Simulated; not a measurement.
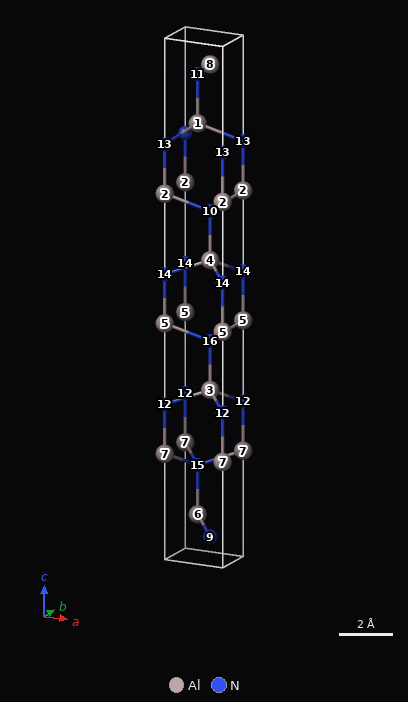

Figure 1. The structure as given in the input (ball-and-stick view of the cell of the calculation, seen slightly off an axis; atoms are numbered from 1 in the order of the input). Near neighbours in the crystal (not all of them lie inside the picture): Al has 4 N at 1.90 to 1.92 Å; N has 4 Al at 1.90 to 1.92 Å.

Single-point calculation, with input and output: AlN

AlN (P3m1, 16 atoms in the cell), computed with DFT PBE, scalar-relativistic, plane waves, PAW, no spin polarisation.

The structure was made by a generator, so it may or may not be a known phase. Figures and captions count atoms from 1; the log counts them from 0 in places.

**The input**
```yaml
crystal:
  lattice:
    - [3.1205480836, 2.89e-08, 0.0]
    - [-1.5602740668, 2.7024738997, 0.0]
    - [0.0, 0.0, 20.2232733]
  atoms:
    - { symbol: Al, position: [0.3333333333, 0.6666666667, 0.827538] }
    - { symbol: Al, position: [0.0, 0.0, 0.701994] }
    - { symbol: Al, position: [0.6666666667, 0.3333333333, 0.328543] }
    - { symbol: Al, position: [0.6666666667, 0.3333333333, 0.577495] }
    - { symbol: Al, position: [0.0, 0.0, 0.453001] }
    - { symbol: Al, position: [0.3333333333, 0.6666666667, 0.077497] }
    - { symbol: Al, position: [0.0, 0.0, 0.203045] }
    - { symbol: Al, position: [0.6666666667, 0.3333333333, 0.953033] }
    - { symbol: "N", position: [0.6666666667, 0.3333333333, 0.047229] }
    - { symbol: "N", position: [0.6666666667, 0.3333333333, 0.671697] }
    - { symbol: "N", position: [0.3333333333, 0.6666666667, 0.922257] }
    - { symbol: "N", position: [0.0, 0.0, 0.297769] }
    - { symbol: "N", position: [0.0, 0.0, 0.796732] }
    - { symbol: "N", position: [0.0, 0.0, 0.547198] }
    - { symbol: "N", position: [0.3333333333, 0.6666666667, 0.172244] }
    - { symbol: "N", position: [0.6666666667, 0.3333333333, 0.422729] }
basis:
  ecutwfc: 420
kpoints:
  mp_grid: { grid: [12, 12, 2] }
hamiltonian:
  xc: pbe
scf:
  occupations: { method: gaussian, width: 0.02 }
output:
  forces: false
  stress: false
  eigenvalues: true
  eigenstates:
    kpoints:
      - [0.0, 0.0, 0.0]
      - [0.009933013, -0.004966507, 0.0]
      - [-0.009933013, 0.004966507, 0.0]
      - [0.0, 0.008602242, 0.0]
      - [0.0, -0.008602242, 0.0]
      - [0.0, 0.0, 0.064372678]
      - [0.0, 0.0, -0.064372678]
      - [0.007023701, 0.002570853, 0.0]
      - [-0.007023701, -0.002570853, 0.0]
      - [0.007023701, -0.003511851, 0.045518357]
      - [-0.007023701, 0.003511851, -0.045518357]
      - [0.0, 0.006082703, 0.045518357]
      - [0.0, -0.006082703, -0.045518357]
      - [0.005734828, 0.002099093, 0.037165583]
      - [-0.005734828, -0.002099093, -0.037165583]
      - [0.0, 0.5, 0.5]
      - [0.009933013, 0.495033493, 0.5]
      - [-0.009933013, 0.504966507, 0.5]
      - [0.0, 0.508602242, 0.5]
      - [0.0, 0.491397758, 0.5]
      - [0.0, 0.5, 0.564372678]
      - [0.0, 0.5, 0.435627322]
      - [0.007023701, 0.502570853, 0.5]
      - [-0.007023701, 0.497429147, 0.5]
      - [0.007023701, 0.496488149, 0.545518357]
      - [-0.007023701, 0.503511851, 0.454481643]
      - [0.0, 0.506082703, 0.545518357]
      - [0.0, 0.493917297, 0.454481643]
      - [0.005734828, 0.502099093, 0.537165583]
      - [-0.005734828, 0.497900907, 0.462834417]
    e_range: [-5.296696, 5.296696]
checkpoint:
  read: start.run
  write: ck
  compress: false
  write_wavefunctions: false
  write_every: 100000
```

Run on 4 threads of Arm Neoverse V1, 24 GiB of memory available, shared host.

Launched with:
```bash
dft run input.yaml --threads 4 --pin off --max-ram 8192MiB --backend cpu --events-out ev --progress --plain --runs-dir out
```

**The program's output**
```
Warning: checkpoint.read: basis.xc_grid differs: saved 2, current 1 (points along each axis for each point of the dense box; where the key is left out runs that use forces, runs that use the stress, dielectric runs by a finite field, finite-displacement phonons, runs of phonons.displacement_patterns under a GGA or a meta-GGA, phonons by method: dfpt, dielectric runs by the response, runs on support functions, runs on PAW files under a meta-GGA or a hybrid on one, runs at kind: all_electron or under a hybrid on a GGA, runs under a text's formulas of a gradient, and runs on PAW files that evaluate rPW86 or Becke's exchange or LYP's correlation can take a finer level, which can go by the root key accuracy; a number is taken as typed: the saved number, typed, holds this deck to the state's level, where the deck is accepted there); the SCF iterates at this deck's level from the saved density; a trajectory continued from that state goes on on another energy surface; basis.xc_grid: 2, typed and accepted, keeps it on the saved one
Engine: dft, aarch64-unknown-linux-gnu
Pseudopotentials: kind: paw
Pseudopotential: Al, paw, valence charge 3, recommended cutoff 420 eV (normal), Al.paw
Pseudopotential: N, paw, valence charge 5, recommended cutoff 420 eV (normal), N.paw
Functional definition: PBE
  parameter kappa = 0.804
  parameter beta = 0.06672455060314922
  exchange = pbe_x(kappa = kappa, mu = beta*pi^2/3)
  correlation = pbe_c(beta = beta)
Crystal: 16 atoms, lattice volume = 170.547 Å³
Basis set: ecut = 420 eV, 3307 PW (Γ)
Bands: 48, of which v1, the nominal top of the filled ones, is band 32 counted from 1 (31 counted from 0)
Symmetry: 6 space group operations
Space group: P3m1 (ITA 156), of the structure as read, at distance tolerance 5.5e-5 Å
k-points: 38 of 288 (time reversal used)
Non-local potential: Al, projectors of the file, l = 0: 2, l = 1: 2, l = 2: 1
Non-local potential: N, projectors of the file, l = 0: 2, l = 1: 2, l = 2: 1
PAW form: soft (Blöchl's): semilocal exchange-correlation on the pseudo side does not see the compensation charge
PAW one-centre angular grid: Al, 110 points (default); XC on 64 Gauss nodes
PAW one-centre angular grid: N, 110 points (default); XC on 64 Gauss nodes
Initial density: read from a saved state, or passed on in memory by an earlier SCF of this step, an earlier step, the calling program or the single point that the run made first
Initial wavefunctions: pseudopotential atomic-orbital guess
Functional: x = pbe(κ = 0.804, μ = 0.2195149727645171), c = pbe(β = 0.06672455060314922)
iter 1 solved again at ethr=2.66e-8 eV; its pass at ethr=3.10e-3 eV (dr2=1.70e-5 eV) is discarded
SCF iter   1: F=—  HF=-7393.849594 eV  |F-HF|=—  |Δ(HF+E_count)|=         —  Δρ=1.22e-5  dr2=1.96e-7  ethr=2.66e-8  ⟨swp⟩=6.1  Hψ=14565  notcnv=0  defer=1
preconditioner: auto → none  [insulator: Δε(μ)=3.797 eV  Ē_g=13.000 eV  σ=0.020 eV  W_gap=1.00  n_scr=14 (ndim 8)  ℏωp=22.7 eV  f_vac=0.000  D(μ)=0.00/eV (n_scr^D=0)  ε∞_Penn≈4.1]
iter 2 did not close the SCF: its close was put off for the readings that it lacked (scf_convergence_deferred on its scf_iter line)
SCF iter   2: F=-7393.849594 eV  HF=-7393.849594 eV  |F-HF|=1.38e-9  |Δ(HF+E_count)|=   7.51e-7  Δρ=5.68e-6  dr2=3.27e-8  ethr=3.06e-10  ⟨swp⟩=2.6  Hψ=2867  notcnv=0
iter 3 did not close the SCF: its close was put off for the readings that it lacked (scf_convergence_deferred on its scf_iter line)
SCF iter   3: F=-7393.849594 eV  HF=-7393.849594 eV  |F-HF|=2.60e-9  |Δ(HF+E_count)|=   5.86e-9  Δρ=1.60e-6  dr2=4.57e-9  ethr=5.10e-11  ⟨swp⟩=2.5  Hψ=2991  notcnv=0
iter 4 did not close the SCF: its close was put off for the readings that it lacked (scf_convergence_deferred on its scf_iter line)
SCF iter   4: F=-7393.849594 eV  HF=-7393.849594 eV  |F-HF|=4.00e-11  |Δ(HF+E_count)|=  4.57e-10  Δρ=3.55e-7  dr2=1.58e-10  ethr=7.14e-12  ⟨swp⟩=2.1  Hψ=2652  notcnv=0
iter 5 did not close the SCF: its close was put off for the readings that it lacked (scf_convergence_deferred on its scf_iter line)
SCF iter   5: F=-7393.849594 eV  HF=-7393.849594 eV  |F-HF|=1.91e-11  |Δ(HF+E_count)|=  3.00e-11  Δρ=8.92e-8  dr2=2.57e-11  ethr=1.00e-12  ⟨swp⟩=1.0  Hψ=1792  notcnv=0
SCF iter   6: F=-7393.849594 eV  HF=-7393.849594 eV  |F-HF|=3.64e-12  |Δ(HF+E_count)|=  2.73e-12  Δρ=1.96e-8  dr2=5.81e-12  ethr=1.00e-12  ⟨swp⟩=3.2  Hψ=4943  notcnv=0
SCF 1 converged in 6 iterations: F = -7393.849594 eV  dr2 = 5.81e-12
  greatest PAW one-centre occupation: 0.787 electrons in one spin orbital (limit 2), on the N atom at site 15 (counted from 0), in its partial waves of l = 0
```

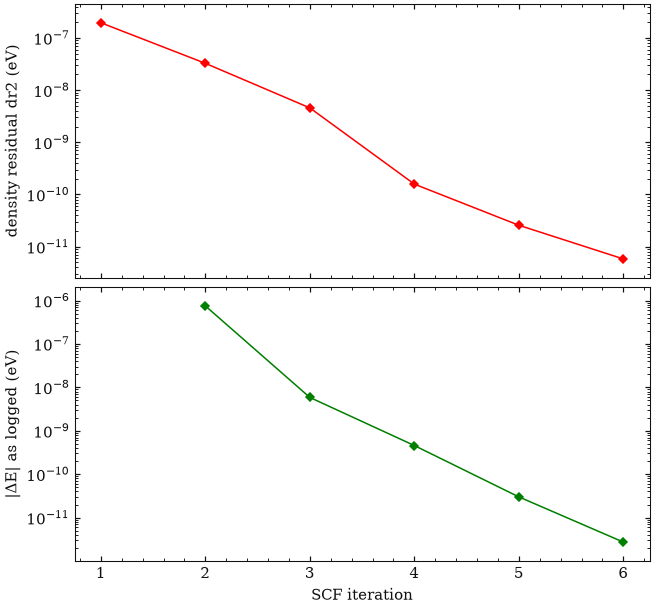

Figure 2. Convergence of the self-consistent field: density residual dr2 and size of the energy change against the SCF iteration. The residual falls at every step.

```
NSCF: frozen V_eff on 30 k-points
SCF converged after 6 iterations
Free energy (F): -7393.849594 eV
Harris-Foulkes:  -7393.849594 eV  (|F-HF|=3.64e-12)
Internal energy: -7393.849594 eV  (E = F + TS)
E sigma→0 (E₀):  -7393.849594 eV
Fermi energy:    8.724443 eV
--- Per-component energies (eV) ---
  E_band       = 110.567915
  E_kinetic    = 1268.384369
  E_local      = -1803.320934  (includes V_loc(G=0)·N_el)
  E_nonlocal   = 442.259517
  E_hartree    = 624.679314
  E_xc         = -812.657012
  E_vxc        = -861.058049  (∫ρ·V_xc dr)
  E_paw        = -4760.279916  (= ΣΔE_a)
  E_vpaw       = -185.056403  (= ΣTr[D̂ρ^β])
  E_aug_tail   = 0.000779  (compensation charges beyond the density's cutoff)
  E_ewald      = -2352.915711
  E_smearing   = -0.000000  (= −TS)
  E_closure    = 0.000000  (closes the sum)
  Σ components = -7393.849594   (vs F -7393.849594, Δ=0.00e0)
--- Band table (eV; the first three rows and the last of 38) ---
  k-point 0: bands = ["-8.1391", "-7.9143", "-7.8447", "-7.2691", "-7.2664", "-6.5233", "-6.4685", "-6.0778", "0.9985", "1.7331", "1.8085", "3.5651", "3.5667", "5.5949", "5.6677", "6.1098", "6.1098", "6.2367", "6.2367", "6.2899", "6.2899", "6.4450", "6.4450", "6.4597", "6.4597", "6.6149", "6.6149", "6.6657", "6.6657", "6.7797", "6.7797", "6.8262", "10.8141", "11.7230", "11.8484", "13.0851", "13.1016", "13.5106", "13.6955", "13.8174", "16.5953", "16.7437", "17.0779", "17.3057", "17.3787", "17.7722", "17.7722", "17.9397"]
  k-point 1: bands = ["-8.1194", "-8.0099", "-7.6310", "-7.5950", "-6.8823", "-6.8714", "-6.2475", "-6.1467", "1.1499", "1.2613", "2.5719", "2.6065", "4.5980", "4.6267", "6.1103", "6.1103", "6.2264", "6.2264", "6.3181", "6.3181", "6.3843", "6.3843", "6.4154", "6.5238", "6.5368", "6.5368", "6.5635", "6.5635", "6.6844", "6.6844", "6.7776", "6.7776", "11.0515", "11.1821", "12.4698", "12.5396", "13.3818", "13.4976", "13.6694", "13.8131", "16.6084", "16.7345", "17.0363", "17.1811", "17.7639", "17.7639", "17.7969", "17.9220"]
  k-point 2: bands = ["-8.0521", "-7.8296", "-7.7600", "-7.1932", "-7.1904", "-6.4626", "-6.4075", "-6.0268", "1.1033", "1.8079", "1.8836", "3.5516", "3.5534", "5.3864", "5.4444", "5.7287", "5.8756", "5.9346", "5.9969", "6.1273", "6.1550", "6.1853", "6.1939", "6.2989", "6.3752", "6.3852", "6.4808", "6.5495", "6.5852", "6.6364", "6.7643", "6.7955", "11.2487", "12.0110", "12.1289", "13.2998", "13.3174", "13.8363", "14.0182", "14.1479", "15.9284", "16.0679", "16.6619", "16.9199", "17.0517", "17.5416", "18.0030", "18.0268"]
  k-point 37: bands = ["-5.8004", "-5.7860", "-5.6824", "-5.6610", "-5.6552", "-5.6460", "-5.5369", "-5.5206", "2.1307", "2.1369", "2.2581", "2.3068", "2.3921", "2.4556", "2.6177", "2.6494", "2.7608", "2.9622", "3.1731", "3.4373", "3.6212", "3.7044", "3.8226", "4.1680", "4.9389", "5.0703", "5.0905", "5.3712", "5.3784", "5.7569", "5.8654", "5.9407", "12.2461", "12.5174", "12.7925", "13.0630", "13.0732", "14.2304", "14.2510", "14.9864", "14.9865", "15.3499", "15.3657", "15.8048", "16.7004", "16.8173", "16.9736", "16.9787"]
```

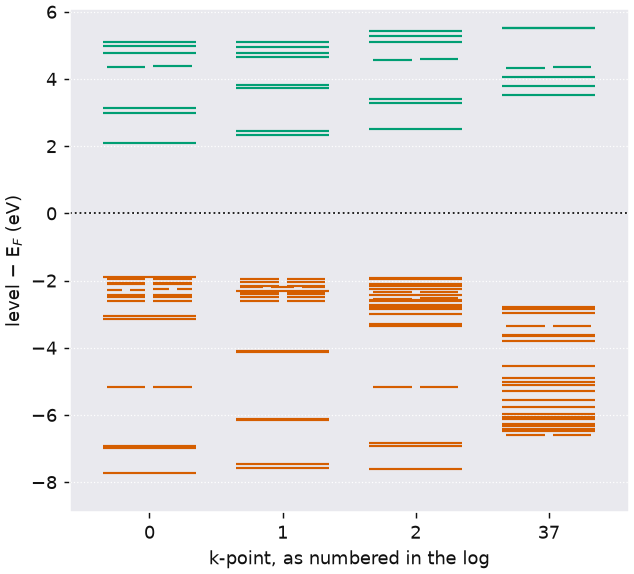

Figure 3. Kohn–Sham levels near the Fermi level (dotted) at the few k-points that the log prints; levels within 0.02 eV of each other stand side by side. Among these points the highest filled and lowest empty levels are 3.99 eV apart; the gap on the full mesh, 3.80 eV, has an edge at a point that isn't printed.

**Results in brief**

```json
{"quantity": "outcome", "value": "converged"}
{"quantity": "space group (tolerance 0.01 Å)", "value": "P3m1 (156)"}
{"quantity": "electrons treated", "value": "64"}
{"quantity": "free energy", "value": "−7393.8496 eV"}
{"quantity": "Fermi energy", "value": "8.724 eV"}
{"quantity": "gap on the k-point mesh", "value": "3.80 eV"}
{"quantity": "wall time", "value": "15 s (CPU time 59 s)"}
{"quantity": "peak memory", "value": "0.57 GiB"}
```
